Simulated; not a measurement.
# A thicker film of NaCl (001) from two thinner ones

In a field along its normal an insulating film takes a dipole p. Written as a length, p/(ε₀AE), it should grow by 1 − 1/ε for each ångström added.

Set-up. Plane waves with PAW datasets (the program's set soft_2), PBEsol; rocksalt films relaxed at a bulk in-plane lattice constant near the measured one, then held in weak fields of both signs with a dipole correction (A is the cell's area, E the outer field).

```tsv
run	distance between the outer atoms (Å)	p/(ε₀AE) (Å)
3 units	5.651	5.391
5 units	11.246	8.789
8 units	19.625	?
```

**Question.** What value belongs in the row marked “?”, and how far can the other rows tell?

Two rows fix a line: slope = (8.789 − 5.391) / (11.246 − 5.651) = 0.6073, intercept 1.9592. That slope means ε = 1/(1 − 0.6073) = 2.55. At 19.625 it gives 0.6073 × 19.625 + 1.9592 = 13.877 Å, beyond the rows fitted. Rounding of the rows alone allows about ±0.003 Å there; two rows can't show whether the line holds.

The run itself gives 13.885 Å: a miss of +0.008 Å, or 0.1 % of the value. The length is met to within 1 %, though ε is more sensitive than the length: the two thickest films give ε = 2.55.

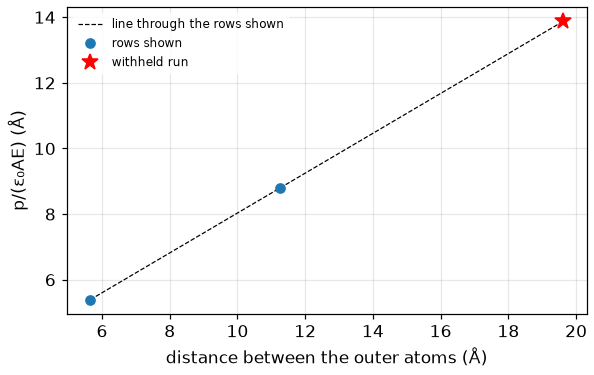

The fit and the withheld run.

Caveats: This is the electronic response alone. A unit is one step of the cut along the normal (a plane, a pair of planes or a cell), and the layers relax along it, away from their bulk spacing where the functional's lattice constant differs from the one held.

Measured cost of this study's runs, whether or not they are used above (PBEsol, NaCl, k-mesh 8×8×1, cutoff 420 eV), all on 4 threads of Arm Neoverse V1, shared host:

| run | atoms | runs | wall time |
| --- | --- | --- | --- |
| relaxation of atoms | 6 | 3 | 13 to 15 s each |
| SCF | 6 | 3 | 5.3 to 6.4 s each |
| relaxation of atoms | 10 | 3 | 29 s each |
| SCF | 10 | 3 | 12 to 14 s each |
| relaxation of atoms | 16 | 3 | 68 to 83 s each |
| SCF and DOS | 16 | 1 | 30 s |
| SCF | 16 | 2 | 31 to 32 s each |

[Logs are printed without paths, hosts, clocks, repeated set-up lines and the standing remarks that a program may print on its own settings, such as how far it seeks lower states.]
